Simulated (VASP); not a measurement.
# Density of states by layer: Ag(110)

A slab of 7 layers with Ag(110) faces, not relaxed. Calculated in VASP with the PBE functional (a plane-wave cutoff of 300 eV and 12 × 18 × 1 k-points). The curves give the density of states an atom of a layer. Energies come in steps of 0.2 eV.

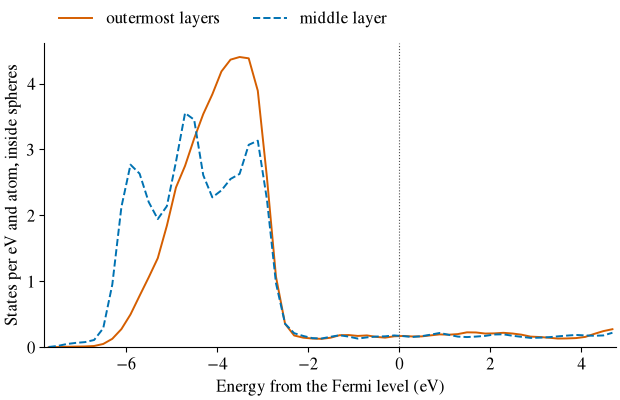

The filled d band is narrower in the outermost layers, with a standard deviation of 0.7 eV against 1.0 eV in the middle. That is what one expects of atoms with fewer neighbours to share electrons with. The centre of the filled d band lies 0.5 eV higher in the outermost layers. Spin–orbit coupling isn't included.

The run (VASP, SCF, bands and DOS, PBE, Ag, 7 atoms, k-mesh 12×18×1, cutoff 300 eV) took 3.2 min on 2 MPI ranks of AMD EPYC 9R45 (Zen 5), shared host.
